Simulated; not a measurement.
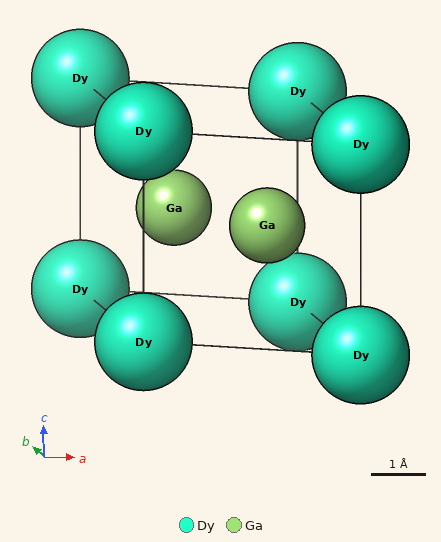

**Figure 1.** The starting structure (spheres-only view of the cell of the calculation, seen slightly off an axis).

## DyGa$_{2}$: geometry relaxation (part 1 of 3)

- system: DyGa$_{2}$ (C2/m, 3 atoms in the cell)
- method: DFT PBE+U, scalar-relativistic, plane waves, PAW, Ueff = 6 eV on Dy f

The run did not end well. It belongs to a series of runs on one base structure; here: volume × 0.980.

The input
```yaml
crystal:
  lattice:
    - [4.1857125241, -0.0035559116, -0.0020241976]
    - [-2.0959357718, 3.6302672462, 0.0]
    - [-0.0023363368, -0.0013488846, 4.0710254957]
  atoms:
    - { symbol: Dy, position: [0.0, 0.0, 0.0], spin: 5.63 }
    - { symbol: Ga, position: [0.3336803366, 0.6668401683, 0.4897189219] }
    - { symbol: Ga, position: [0.6663196634, 0.3331598317, 0.5102810781] }
basis:
  ecutwfc: 420
  ecutrho_ratio: 4
kpoints:
  mp_grid: { grid: [8, 8, 6] }
hamiltonian:
  xc: pbe
  hubbard:
    sites:
      - { species: Dy, l: f, u_eff: 6.0, starting_ns: start.occupation_matrices }
    ns_hold: { iters: 6 }
scf:
  occupations: { method: gaussian, width: 0.05 }
  lower_state_search: "off"
output:
  forces: true
  stress: true
  eigenvalues: true
  populations: true
magnetization:
  spin_polarized: true
relax:
  f_tol: 0.01
  max_steps: 40
  cell: { stress_tol: 0.1, fix: [volume] }
```

Run on 2 threads of Arm Neoverse V1, 24 GiB of memory available, shared host.

Command:
```bash
dft run input.yaml --threads 2 --pin off --max-ram 2662MiB --backend cpu --events-out ev --progress --plain --runs-dir out
```

Log
```
Dy: projections on atomic orbitals take those of the free atom [Kr 4d10] 4f10 5s2 5p6 5d0 6s2, of charge +0.00 (hamiltonian.pseudopotentials.projection_atoms); the dataset's partial waves leave at most 3.1e-4 of an orbital's norm unspanned inside its sphere
Ga: projections on atomic orbitals take those of the free atom [Ar] 3d10 4s2 4p1, of charge +0.00 (hamiltonian.pseudopotentials.projection_atoms); the dataset's partial waves leave at most 1.1e-6 of an orbital's norm unspanned inside its sphere
hamiltonian.hubbard.sites[].starting_ns: atoms 0 take their starting occupation matrices from start.occupation_matrices, whose run converged (SHA-256 )
Engine: dft, aarch64-unknown-linux-gnu
Pseudopotentials: kind: paw
Pseudopotential: Dy, paw, valence charge 20, recommended cutoff 420 eV (normal), Dy.paw
Pseudopotential: Ga, paw, valence charge 13, recommended cutoff 420 eV (normal), Ga.paw
Functional definition: PBE
  parameter kappa = 0.804
  parameter beta = 0.06672455060314922
  exchange = pbe_x(kappa = kappa, mu = beta*pi^2/3)
  correlation = pbe_c(beta = beta)
Crystal: 3 atoms, lattice volume = 61.830 Å³
Basis set: ecut = 420 eV, 1183 PW (Γ), exchange–correlation on 60×60×60 points (8 copies of the dense FFT grid, shifted against one another)
Bands: 31, of which v1, the nominal top of the filled ones, is band 23 counted from 1 (22 counted from 0)
Symmetry: 4 space group operations
Space group: C2/m (ITA 12), of the structure as read, at distance tolerance 4.0e-5 Å
Magnetic group: BNS 12.58 (UNI 65), of the structure as read, at distance tolerance 4.0e-5 Å
k-points: 114 of 384
Non-local potential: Dy, projectors of the file, l = 0: 3, l = 1: 2, l = 2: 2, l = 3: 3
Non-local potential: Ga, projectors of the file, l = 0: 2, l = 1: 2, l = 2: 3, l = 3: 1
PAW form: soft (Blöchl's): semilocal exchange-correlation on the pseudo side does not see the compensation charge
PAW one-centre angular grid: Dy, 590 points (default); XC on 64 Gauss nodes
PAW one-centre angular grid: Ga, 590 points (default); XC on 64 Gauss nodes
Initial density: superposition of atomic densities (chi_scale 0.1, normalization cell, long waves kept (reshape's long-wave potential 0.00 eV rms))
Starting moments: Σ|m| = 5.63 μB on 1 of 3 sites
Initial wavefunctions: pseudopotential atomic-orbital guess
Functional: x = pbe(κ = 0.804, μ = 0.2195149727645171), c = pbe(β = 0.06672455060314922)
SCF iter   1: F=—  HF=-18171.670130 eV  |F-HF|=—  |Δ(HF+E_count)|=         —  Δρ=1.65e-1 (↑9.39e-2 ↓1.65e-1)  dr2=3.18e0  dr2_m=9.11e0  M=5.418 μB ∫|m|=5.513 μB  β_m=1.00  ethr=3.10e-3  ⟨swp⟩=6.0  Hψ=28185  notcnv=0
preconditioner: auto → Resta (q_TF=auto, 2.597 Å⁻¹)  ε∞=6.0  [insulator: Δε(μ)=0.060 eV  Ē_g=14.002 eV  σ=0.050 eV  W_gap=0.59  n_scr=20 (ndim 8)  ℏωp=31.3 eV  f_vac=0.000  D(μ)=0.85/eV (n_scr^D=2)  ε∞_Penn≈6.0]
spin=Collinear: Resta preconditioning applied to the charge; magnetization (m = ρ↑ − ρ↓) channel mixes plain (no charge-response kernel on spin).
SCF iter   2: F=—  HF=-18169.419243 eV  |F-HF|=—  |Δ(HF+E_count)|=    2.25e0  Δρ=3.36e-2 (↑1.92e-2 ↓3.36e-2)  dr2=1.00e0  dr2_m=6.28e-2  M=5.249 μB ∫|m|=5.350 μB  β_m=0.30  ethr=3.10e-3  ⟨swp⟩=2.6  Hψ=16373  notcnv=0  defer=490
preconditioner: auto → Kerker (q_TF=auto, 2.597 Å⁻¹)  [metal: Δε(μ)=0.026 eV  Ē_g=14.281 eV  σ=0.050 eV  W_gap=0.29  n_scr=20 (ndim 8)  ℏωp=31.3 eV  f_vac=0.000  D(μ)=1.09/eV (n_scr^D=8)]
spin=Collinear: Kerker preconditioning applied to the charge; magnetization (m = ρ↑ − ρ↓) channel mixes plain (no charge-response kernel on spin).
SCF iter   3: F=—  HF=-18170.987175 eV  |F-HF|=—  |Δ(HF+E_count)|=    1.57e0  Δρ=1.43e-2 (↑8.82e-3 ↓1.43e-2)  dr2=9.53e-2  dr2_m=4.34e-2  M=5.242 μB ∫|m|=5.332 μB  β_m=0.30  ethr=2.18e-3  ⟨swp⟩=3.0  Hψ=14717  notcnv=0  defer=520
SCF iter   4: F=—  HF=-18171.850797 eV  |F-HF|=—  |Δ(HF+E_count)|=   8.64e-1  Δρ=9.81e-3 (↑9.81e-3 ↓6.79e-3)  dr2=1.07e-2  dr2_m=3.42e-2  M=5.240 μB ∫|m|=5.324 μB  β_m=1.00  ethr=2.07e-4  ⟨swp⟩=3.7  Hψ=17097  notcnv=0  defer=495
SCF iter   5: F=—  HF=-18172.135526 eV  |F-HF|=—  |Δ(HF+E_count)|=   2.85e-1  Δρ=3.62e-3 (↑3.62e-3 ↓2.52e-3)  dr2=8.32e-3  dr2_m=4.29e-4  M=5.230 μB ∫|m|=5.298 μB  β_m=0.30  ethr=2.32e-5  ⟨swp⟩=2.5  Hψ=13715  notcnv=0  defer=492
SCF iter   6: F=—  HF=-18172.346668 eV  |F-HF|=—  |Δ(HF+E_count)|=   2.11e-1  Δρ=1.16e-3 (↑1.16e-3 ↓8.70e-4)  dr2=9.42e-4  dr2_m=1.47e-4  M=5.229 μB ∫|m|=5.293 μB  β_m=0.30  ethr=1.81e-5  ⟨swp⟩=2.5  Hψ=14819  notcnv=0  defer=495
Mixer restart at iter 6: flushing history
spin-set hold released at iteration 6 (site moments contracting): the magnetisation degrees of freedom join the quasi-Newton model from the next iteration; the mixer history was flushed
SCF iter   7: F=—  HF=-18172.451286 eV  |F-HF|=—  |Δ(HF+E_count)|=   1.05e-1  Δρ=1.03e-3 (↑9.08e-4 ↓1.03e-3)  dr2=9.23e-4  dr2_m=1.29e-4  M=5.228 μB ∫|m|=5.291 μB  β_m=0.30  ethr=2.05e-6  ⟨swp⟩=2.0  Hψ=13685  notcnv=0  defer=495
Mixer restart at iter 7: flushing history
SCF iter   8: F=—  HF=-18172.556870 eV  |F-HF|=—  |Δ(HF+E_count)|=         —  Δρ=7.38e-4 (↑5.58e-4 ↓7.38e-4)  dr2=5.32e-5  dr2_m=2.24e-4  M=5.228 μB ∫|m|=5.284 μB  β_m=0.30  ethr=2.01e-6  ⟨swp⟩=3.0  Hψ=18000  notcnv=0  defer=495
SCF iter   9: F=—  HF=-18172.556850 eV  |F-HF|=—  |Δ(HF+E_count)|=   1.98e-5  Δρ=4.75e-4 (↑4.75e-4 ↓4.62e-4)  dr2=1.76e-5  dr2_m=1.19e-4  M=5.228 μB ∫|m|=5.283 μB  β_m=0.53  ethr=1.16e-7  ⟨swp⟩=2.0  Hψ=12289  notcnv=0  defer=495
SCF iter  10: F=—  HF=-18172.556913 eV  |F-HF|=—  |Δ(HF+E_count)|=   6.30e-5  Δρ=1.12e-4 (↑1.02e-4 ↓1.12e-4)  dr2=5.07e-6  dr2_m=5.71e-6  M=5.228 μB ∫|m|=5.282 μB  β_m=0.55  ethr=3.82e-8  ⟨swp⟩=2.0  Hψ=11825  notcnv=0  defer=495
SCF iter  11: F=—  HF=-18172.556912 eV  |F-HF|=—  |Δ(HF+E_count)|=   7.42e-7  Δρ=3.51e-5 (↑2.50e-5 ↓3.51e-5)  dr2=3.08e-6  dr2_m=6.06e-8  M=5.228 μB ∫|m|=5.282 μB  β_m=0.78  ethr=1.10e-8  ⟨swp⟩=2.0  Hψ=11821  notcnv=0  defer=495
SCF iter  12: F=—  HF=-18172.556912 eV  |F-HF|=—  |Δ(HF+E_count)|=   5.86e-7  Δρ=1.26e-5 (↑1.17e-5 ↓1.26e-5)  dr2=4.61e-7  dr2_m=3.69e-9  M=5.228 μB ∫|m|=5.282 μB  β_m=0.71  ethr=6.69e-9  ⟨swp⟩=2.0  Hψ=11897  notcnv=0  defer=495
SCF iter  13: F=—  HF=-18172.556912 eV  |F-HF|=—  |Δ(HF+E_count)|=   1.34e-7  Δρ=7.30e-6 (↑5.54e-6 ↓7.30e-6)  dr2=1.31e-7  dr2_m=2.22e-9  M=5.228 μB ∫|m|=5.282 μB  β_m=0.86  ethr=1.00e-9  ⟨swp⟩=2.0  Hψ=10801  notcnv=0  defer=495
iter 14 did not close the SCF: its close was put off until two iterations running show no level that it waits for move by more than its bar (scf_convergence_deferred on its scf_iter line)
SCF iter  14: F=-18172.556912 eV  HF=-18172.556912 eV  |F-HF|=5.24e-10  |Δ(HF+E_count)|=  7.06e-10  Δρ=2.46e-6 (↑1.58e-6 ↓2.46e-6)  dr2=1.51e-8  dr2_m=5.34e-10  M=5.228 μB ∫|m|=5.282 μB  β_m=0.93  ethr=2.17e-10  ⟨swp⟩=11.2  Hψ=32888  notcnv=0
iter 15 did not close the SCF: its close was put off until two iterations running show no level that it waits for move by more than its bar (scf_convergence_deferred on its scf_iter line)
SCF iter  15: F=-18172.556912 eV  HF=-18172.556912 eV  |F-HF|=3.45e-9  |Δ(HF+E_count)|=   1.42e-8  Δρ=1.47e-6 (↑3.19e-7 ↓1.47e-6)  dr2=6.80e-10  dr2_m=3.30e-10  M=5.228 μB ∫|m|=5.281 μB  β_m=0.96  ethr=3.28e-11  ⟨swp⟩=2.3  Hψ=22483  notcnv=0
SCF iter  16: F=-18172.556912 eV  HF=-18172.556912 eV  |F-HF|=1.85e-9  |Δ(HF+E_count)|=   2.08e-8  Δρ=9.66e-7 (↑2.96e-7 ↓9.66e-7)  dr2=5.72e-10  dr2_m=1.34e-10  M=5.228 μB ∫|m|=5.282 μB  ethr=1.48e-12  ⟨swp⟩=1.4  Hψ=24323  notcnv=0
SCF 1 converged in 16 iterations: F = -18172.556912 eV  dr2 = 5.72e-10
  greatest PAW one-centre occupation: 1.000 electrons in one spin orbital (limit 2), on the Dy atom at site 0 (counted from 0), in its partial waves of l = 0
relax step   1: F+E_penalty+E_count = -18172.55691159 eV  Δ(F+E_penalty+E_count) = +0.000e0 eV  max|allowed force component| = 1.385e-3 eV/Å  Δτ_max = 0.0000 Å  P = +1.625 GPa  Ω = 61.830 Å³  fix = [volume]  reactions: volume +1.625 GPa  (16 SCF iters, dr2 threshold 1.00e-7 eV, accepted)
Basis set: ecut = 420 eV, 1193 PW (Γ), exchange–correlation on 60×60×60 points (8 copies of the dense FFT grid, shifted against one another)
Initial density: handed on by an earlier stage of this run
Starting moments: Σ|m| = 5.63 μB on 1 of 3 sites; this step starts from the density that it was given
Initial wavefunctions: those handed on with the density
iter 1 solved again at ethr=2.76e-7 eV; its pass at ethr=3.10e-3 eV (dr2=1.27e-4 eV) is discarded
SCF iter   1: F=—  HF=-18172.557488 eV  |F-HF|=—  |Δ(HF+E_count)|=         —  Δρ=6.26e-4 (↑3.87e-4 ↓6.26e-4)  dr2=1.33e-4  dr2_m=1.27e-4  M=5.231 μB ∫|m|=5.282 μB  β_m=0.30  ethr=2.76e-7  ⟨swp⟩=3.0  Hψ=36816  notcnv=0
preconditioner: auto → Kerker (q_TF=auto, 2.597 Å⁻¹)  [metal: Δε(μ)=0.014 eV  Ē_g=14.969 eV  σ=0.050 eV  W_gap=0.15  n_scr=20 (ndim 8)  ℏωp=31.3 eV  f_vac=0.000  D(μ)=1.24/eV (n_scr^D=8)]
spin=Collinear: Kerker preconditioning applied to the charge; magnetization (m = ρ↑ − ρ↓) channel mixes plain (no charge-response kernel on spin).
SCF iter   2: F=—  HF=-18172.557516 eV  |F-HF|=—  |Δ(HF+E_count)|=   2.84e-5  Δρ=4.52e-4 (↑2.84e-4 ↓4.52e-4)  dr2=8.41e-5  dr2_m=6.52e-5  M=5.231 μB ∫|m|=5.282 μB  β_m=0.65  ethr=2.76e-7  ⟨swp⟩=1.0  Hψ=7068  notcnv=0
SCF iter   3: F=—  HF=-18172.557544 eV  |F-HF|=—  |Δ(HF+E_count)|=   2.78e-5  Δρ=3.36e-5 (↑2.81e-5 ↓3.36e-5)  dr2=3.12e-6  dr2_m=6.08e-8  M=5.232 μB ∫|m|=5.282 μB  β_m=0.72  ethr=1.83e-7  ⟨swp⟩=2.0  Hψ=12317  notcnv=0
SCF iter   4: F=—  HF=-18172.557544 eV  |F-HF|=—  |Δ(HF+E_count)|=   3.08e-7  Δρ=1.75e-5 (↑1.30e-5 ↓1.75e-5)  dr2=4.03e-7  dr2_m=4.10e-8  M=5.232 μB ∫|m|=5.282 μB  β_m=0.67  ethr=6.79e-9  ⟨swp⟩=2.0  Hψ=11406  notcnv=0
SCF iter   5: F=—  HF=-18172.557543 eV  |F-HF|=—  |Δ(HF+E_count)|=   2.48e-7  Δρ=5.23e-6 (↑5.23e-6 ↓5.02e-6)  dr2=6.10e-8  dr2_m=5.29e-9  M=5.232 μB ∫|m|=5.282 μB  β_m=0.83  ethr=8.75e-10  ⟨swp⟩=2.0  Hψ=11422  notcnv=0
SCF iter   6: F=—  HF=-18172.557543 eV  |F-HF|=—  |Δ(HF+E_count)|=   7.28e-9  Δρ=1.59e-6 (↑1.59e-6 ↓1.59e-6)  dr2=6.18e-9  dr2_m=1.22e-10  M=5.232 μB ∫|m|=5.282 μB  β_m=0.92  ethr=1.33e-10  ⟨swp⟩=2.2  Hψ=11399  notcnv=0
SCF iter   7: F=—  HF=-18172.557543 eV  |F-HF|=—  |Δ(HF+E_count)|=   1.54e-9  Δρ=1.05e-6 (↑1.05e-6 ↓9.13e-7)  dr2=1.73e-9  dr2_m=7.19e-12  M=5.232 μB ∫|m|=5.282 μB  β_m=0.92  ethr=1.34e-11  ⟨swp⟩=2.7  Hψ=26859  notcnv=0
Mixer restart at iter 7: flushing history
SCF iter   8: F=—  HF=-18172.557543 eV  |F-HF|=—  |Δ(HF+E_count)|=         —  Δρ=9.57e-7 (↑9.57e-7 ↓8.67e-7)  dr2=1.41e-9  dr2_m=2.12e-11  M=5.232 μB ∫|m|=5.282 μB  β_m=0.92  ethr=3.75e-12  ⟨swp⟩=1.0  Hψ=7068  notcnv=0
SCF iter   9: F=-18172.557544 eV  HF=-18172.557544 eV  |F-HF|=3.38e-8  |Δ(HF+E_count)|=   3.38e-7  Δρ=4.52e-6 (↑8.95e-7 ↓4.52e-6)  dr2=5.57e-9  dr2_m=2.62e-9  M=5.232 μB ∫|m|=5.282 μB  ethr=3.07e-12  ⟨swp⟩=4.5  Hψ=21675  notcnv=0
SCF 2 converged in 9 iterations: F = -18172.557544 eV  dr2 = 5.57e-9
relax step   2: F+E_penalty+E_count = -18172.55754371 eV  Δ(F+E_penalty+E_count) = -6.321e-4 eV  max|allowed force component| = 1.015e-3 eV/Å  Δτ_max = 0.0006 Å  P = +1.486 GPa  Ω = 61.830 Å³  energy of the carried Pulay correction = -7.408e-7 eV  fix = [volume]  reactions: volume +1.486 GPa  (9 SCF iters, dr2 threshold 3.00e-7 eV, accepted)
Basis set: ecut = 420 eV, 1199 PW (Γ), exchange–correlation on 60×60×60 points (8 copies of the dense FFT grid, shifted against one another)
iter 1 solved again at ethr=5.59e-8 eV; its pass at ethr=3.10e-3 eV (dr2=2.57e-5 eV) is discarded
SCF iter   1: F=—  HF=-18172.557599 eV  |F-HF|=—  |Δ(HF+E_count)|=         —  Δρ=2.66e-4 (↑1.70e-4 ↓2.66e-4)  dr2=2.67e-5  dr2_m=2.31e-5  M=5.231 μB ∫|m|=5.281 μB  β_m=0.30  ethr=5.59e-8  ⟨swp⟩=3.0  Hψ=36284  notcnv=0
preconditioner: auto → Kerker (q_TF=auto, 2.597 Å⁻¹)  [metal: Δε(μ)=0.007 eV  Ē_g=14.972 eV  σ=0.050 eV  W_gap=0.08  n_scr=20 (ndim 8)  ℏωp=31.3 eV  f_vac=0.000  D(μ)=1.21/eV (n_scr^D=8)]
spin=Collinear: Kerker preconditioning applied to the charge; magnetization (m = ρ↑ − ρ↓) channel mixes plain (no charge-response kernel on spin).
SCF iter   2: F=—  HF=-18172.557604 eV  |F-HF|=—  |Δ(HF+E_count)|=   4.91e-6  Δρ=1.92e-4 (↑1.25e-4 ↓1.92e-4)  dr2=1.69e-5  dr2_m=1.19e-5  M=5.231 μB ∫|m|=5.281 μB  β_m=0.65  ethr=5.59e-8  ⟨swp⟩=1.0  Hψ=7068  notcnv=0
SCF iter   3: F=—  HF=-18172.557608 eV  |F-HF|=—  |Δ(HF+E_count)|=   4.56e-6  Δρ=1.53e-5 (↑1.26e-5 ↓1.53e-5)  dr2=6.46e-7  dr2_m=1.16e-8  M=5.231 μB ∫|m|=5.281 μB  β_m=0.71  ethr=3.68e-8  ⟨swp⟩=2.0  Hψ=12314  notcnv=0
SCF iter   4: F=—  HF=-18172.557608 eV  |F-HF|=—  |Δ(HF+E_count)|=   7.75e-8  Δρ=7.89e-6 (↑5.96e-6 ↓7.89e-6)  dr2=8.74e-8  dr2_m=8.94e-9  M=5.231 μB ∫|m|=5.281 μB  β_m=0.67  ethr=1.40e-9  ⟨swp⟩=2.0  Hψ=11405  notcnv=0
SCF iter   5: F=—  HF=-18172.557608 eV  |F-HF|=—  |Δ(HF+E_count)|=   4.93e-8  Δρ=2.29e-6 (↑2.29e-6 ↓2.19e-6)  dr2=1.32e-8  dr2_m=9.37e-10  M=5.231 μB ∫|m|=5.281 μB  β_m=0.83  ethr=1.90e-10  ⟨swp⟩=2.0  Hψ=11517  notcnv=0
SCF iter   6: F=—  HF=-18172.557608 eV  |F-HF|=—  |Δ(HF+E_count)|=  8.66e-10  Δρ=7.43e-7 (↑7.37e-7 ↓7.43e-7)  dr2=1.57e-9  dr2_m=2.33e-11  M=5.231 μB ∫|m|=5.281 μB  β_m=0.92  ethr=2.87e-11  ⟨swp⟩=2.4  Hψ=11663  notcnv=0
SCF iter   7: F=—  HF=-18172.557608 eV  |F-HF|=—  |Δ(HF+E_count)|=  2.11e-10  Δρ=4.95e-7 (↑4.95e-7 ↓4.19e-7)  dr2=4.25e-10  dr2_m=1.58e-12  M=5.231 μB ∫|m|=5.281 μB  β_m=0.92  ethr=3.42e-12  ⟨swp⟩=2.2  Hψ=25105  notcnv=0
Mixer restart at iter 7: flushing history
SCF iter   8: F=—  HF=-18172.557608 eV  |F-HF|=—  |Δ(HF+E_count)|=         —  Δρ=4.68e-7 (↑4.68e-7 ↓4.53e-7)  dr2=3.80e-10  dr2_m=7.90e-12  M=5.231 μB ∫|m|=5.281 μB  β_m=0.92  ethr=1.00e-12  ⟨swp⟩=1.0  Hψ=7068  notcnv=0
SCF iter   9: F=—  HF=-18172.557608 eV  |F-HF|=—  |Δ(HF+E_count)|=   1.70e-7  Δρ=5.14e-6 (↑4.55e-7 ↓5.14e-6)  dr2=4.67e-9  dr2_m=3.68e-9  M=5.231 μB ∫|m|=5.281 μB  β_m=0.96  ethr=1.00e-12  ⟨swp⟩=4.3  Hψ=19583  notcnv=0
SCF iter  10: F=—  HF=-18172.557608 eV  |F-HF|=—  |Δ(HF+E_count)|=   9.72e-8  Δρ=4.75e-6 (↑7.74e-7 ↓4.75e-6)  dr2=4.04e-9  dr2_m=3.37e-9  M=5.231 μB ∫|m|=5.281 μB  β_m=0.98  ethr=1.00e-12  ⟨swp⟩=4.6  Hψ=24066  notcnv=0
SCF iter  11: F=—  HF=-18172.557608 eV  |F-HF|=—  |Δ(HF+E_count)|=   1.29e-7  Δρ=4.28e-6 (↑2.65e-6 ↓4.28e-6)  dr2=1.20e-8  dr2_m=2.34e-9  M=5.231 μB ∫|m|=5.281 μB  β_m=0.99  ethr=1.00e-12  ⟨swp⟩=5.5  Hψ=30949  notcnv=0
SCF iter  12: F=-18172.557609 eV  HF=-18172.557609 eV  |F-HF|=1.15e-8  |Δ(HF+E_count)|=   2.87e-7  Δρ=1.68e-6 (↑4.33e-7 ↓1.68e-6)  dr2=7.10e-10  dr2_m=3.92e-10  M=5.231 μB ∫|m|=5.281 μB  ethr=1.00e-12  ⟨swp⟩=6.2  Hψ=33490  notcnv=0
SCF 3 converged in 12 iterations: F = -18172.557609 eV  dr2 = 7.10e-10
relax step   3: F+E_penalty+E_count = -18172.55760867 eV  Δ(F+E_penalty+E_count) = -6.496e-5 eV  max|allowed force component| = 7.933e-4 eV/Å  Δτ_max = 0.0004 Å  P = +1.426 GPa  Ω = 61.830 Å³  energy of the carried Pulay correction = -1.063e-6 eV  fix = [volume]  reactions: volume +1.426 GPa  (12 SCF iters, dr2 threshold 4.31e-8 eV, accepted)
Initial wavefunctions: pseudopotential atomic-orbital guess (no wavefunctions were taken with the density)
iter 1 solved again at ethr=3.65e-8 eV; its pass at ethr=3.10e-3 eV (dr2=1.68e-5 eV) is discarded
```

Timing: the PBE+U fixed-volume relaxation behind this (3 atoms in its input) was stopped at its time limit after 4.4 min of wall time on 2 threads of Arm Neoverse V1. The machine was shared, and the program was a development build.
